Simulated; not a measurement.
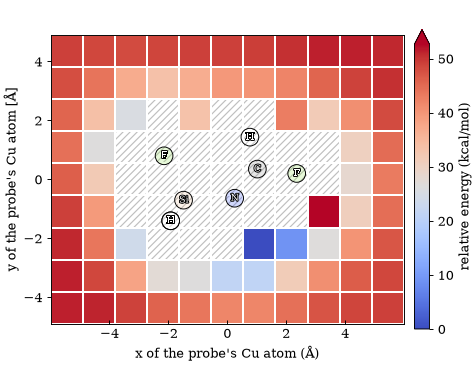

Energy landscape of CH₃F₂NSi (SMILES FC=N[SiH2]F) with the probe Cu+. The probe is moved over the molecule's main plane. First axis: x of the probe's Cu atom. Second axis: y of the probe's Cu atom. Nothing is relaxed (molecule and probe rigid). Grid: 11 × 9 points. At 26 points there is no value (left out of the scan, as a rule where atoms come close). Points are written as (first, second). Energies: kcal/mol, counted from the lowest grid point. Energies and slopes of some neighbouring points disagree (a jump in structure or state, or too coarse a mesh). All numbers below come from RKS PBE-D4/def2-SVP.

Drawn: one coloured cell a grid point, labelled circles for the molecule's atoms, projected on the plane, one colour for all values above the top of the scale, hatched blanks where no value was computed. 

**Describe this landscape.**

The lowest grid point is at (1.09 Å, −2.18 Å) [nearest 1 N at 1.75 Å]. The highest grid point, (3.27 Å, −1.09 Å) [nearest 1 F at 1.58 Å], lies 52.7 kcal/mol above the lowest.

Each point was launched as `dft run input.yaml --threads 1 --pin off --max-ram 2560MiB --backend cpu --events-out ev --progress --plain --runs-dir out`. Time for the 73 points that were run: 21 min on 1 thread of Arm Neoverse N1, on a shared host.
